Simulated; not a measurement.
A series of calculations on C2H5FO

### Relaxation

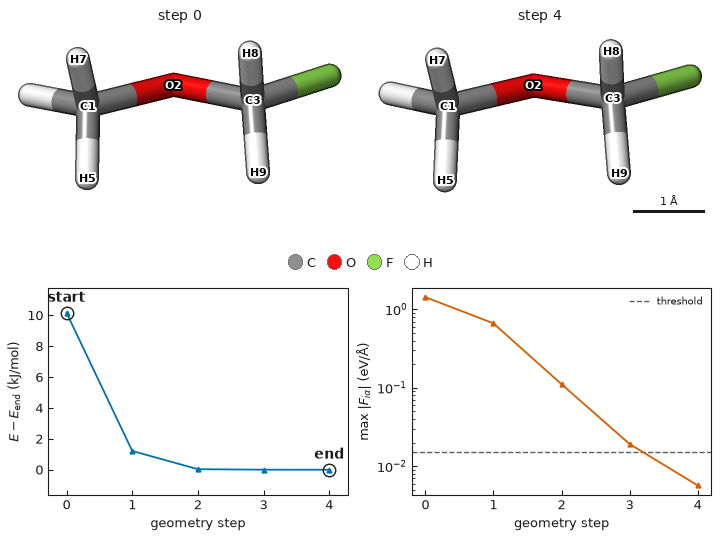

First and last geometry of a relaxation of C₂H₅FO, with the history of the run. A stick model, seen from a free direction.

The run was meant to prepare an end point of a later path (torsion) calculation, from a guessed geometry; whether the relaxed structure still is that end point isn't judged here.

All numbers below come from an electronic-structure code, RKS B3LYP-D4/def2-SVP. Settings: no spin polarisation; force threshold 0.015 eV/Å; at most 40 steps.

Q: What do the curves and the structures tell?

A: It converged. An H atom moves most after the best rigid fit: 0.052 Å. Largest moves by element: H 0.052 Å, F 0.048 Å, O 0.035 Å, C 0.030 Å. Among the contacts that change: C–H 1.072 → 1.113 Å, C–F 1.331 → 1.356 Å, C–O 1.405 → 1.383 Å, C–O 1.420 → 1.404 Å. Among the angles between lasting bonds that change: F–C–H 106.3° → 108.7°, C–O–C 111.1° → 113.5°, F–C–H 110.7° → 108.7°. The energy falls by 10.2 kJ/mol in 4 geometry steps. Largest force component: 1.4 eV/Å at the start, 0.0057 eV/Å at the end.

### Relaxation

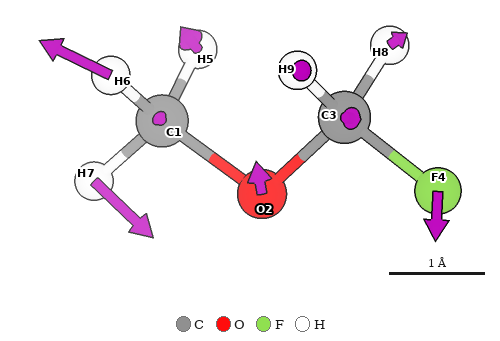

A relaxation of C$_{2}$H$_{5}$FO. The starting structure is drawn; purple arrows show the displacements, 10 times their true length. The two geometries are superimposed by the best rigid fit.

A ball-and-stick model, seen at a tilt.

The run was meant to prepare an end point of a later path (torsion) calculation, from a guessed geometry; whether the relaxed structure still is that end point isn't judged here.

Level of theory: RKS B3LYP-D4/def2-SVP. Settings: no spin polarisation; force threshold 0.015 eV/Å; at most 40 steps.

Q: Atoms of which element are displaced furthest, and by how much?

A: Hydrogen: up to 0.088 Å, against 0.055 Å for fluorine.

Q: What did the optimiser do to the structure, and how much energy did it gain?

A: Over 4 geometry steps the energy falls by 3.14 kcal/mol. Largest force component: 2 eV/Å at the start, 0.011 eV/Å at the end. H7 moves most after the best rigid fit: 0.088 Å. By element the largest moves are H 0.088 Å, F 0.055 Å, O 0.037 Å, C 0.030 Å. Among the contacts that change: C1–H6 1.068 → 1.109 Å, C1–H5 1.077 → 1.109 Å, C3–F4 1.331 → 1.356 Å, O2–C3 1.405 → 1.383 Å. Among the angles between lasting bonds that change: O2–C1–H7 111.6° → 107.6°, O2–C1–H6 108.9° → 112.0°, C1–O2–C3 111.1° → 113.6°.

### Path

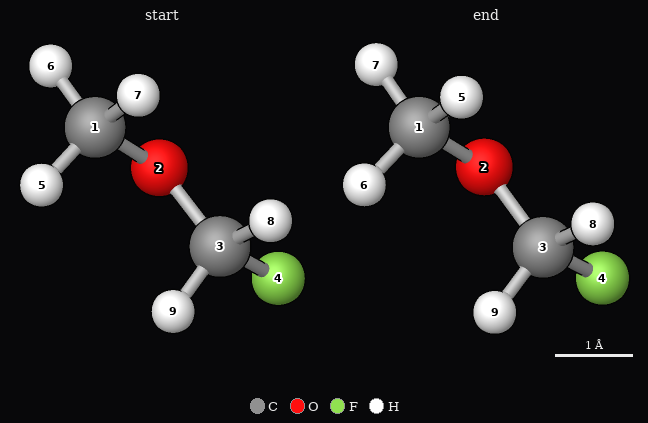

The two relaxed end points of a path for C2H5FO. Style: ball-and-stick. Shown from a free direction.

Level of theory: RKS B3LYP-D4/def2-SVP.

Settings: 7 movable images; climbing image; force threshold 0.03 eV/Å; iteration limit 60.

Start:
```xyz
9

C     0.2911    1.1528    0.0054
O     0.0982    0.0070    0.7939
C    -0.3001   -1.1010    0.0688
F    -0.4563   -2.1307    0.9365
H     1.0792    1.0037   -0.7605
H     0.6034    1.9669    0.6735
H    -0.6382    1.4613   -0.5155
H    -1.2696   -0.9179   -0.4463
H     0.4663   -1.3844   -0.6870
```

End:
```xyz
9

C     0.1161    1.1848   -0.0435
O    -0.5004    0.1152    0.6249
C    -0.1759   -1.1238    0.1033
F    -0.8356   -2.0617    0.8264
H    -0.1773    1.2332   -1.1120
H     1.2225    1.1232    0.0040
H    -0.2037    2.1131    0.4492
H    -0.4891   -1.2075   -0.9614
H     0.9174   -1.3188    0.1779
```

> Predict the minimum-energy path and its barrier.

The two ends have the same energy, and the highest point, image 4, lies 2.51 kcal/mol above the start. The motion is a rotation about the C1–O2 bond by about 120°. No bond forms or breaks between the ends. Bond angles that change up to the highest image, for instance: O2–C1–H6 107.6° → 110.0°, O2–C1–H7 112.1° → 110.0°. The band is converged. At the top, the vibrational analysis gives one imaginary mode (237i cm⁻¹), as a transition state must have.

Energies of the converged images:

```json
{"image": "0", "path (Å)": "0.00", "E (kcal/mol)": "0.00"}
{"image": "1", "path (Å)": "0.39", "E (kcal/mol)": "0.16"}
{"image": "2", "path (Å)": "0.77", "E (kcal/mol)": "0.89"}
{"image": "3", "path (Å)": "1.16", "E (kcal/mol)": "1.97"}
{"image": "4", "path (Å)": "1.55", "E (kcal/mol)": "2.51"}
{"image": "5", "path (Å)": "1.94", "E (kcal/mol)": "1.96"}
{"image": "6", "path (Å)": "2.33", "E (kcal/mol)": "0.87"}
{"image": "7", "path (Å)": "2.72", "E (kcal/mol)": "0.15"}
{"image": "8", "path (Å)": "3.11", "E (kcal/mol)": "0.00"}
```

The geometry at the top of the path:

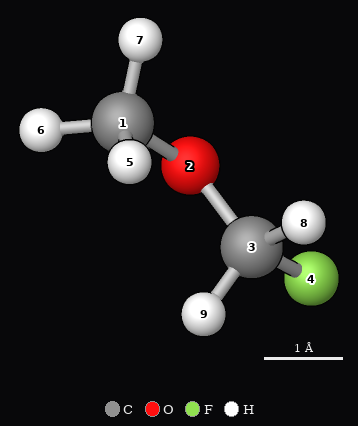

The run took 2.4 min on 1 thread of Intel(R) Xeon(R) Processor @ 2.70GHz, on a shared host, peak memory 0.16 GiB.
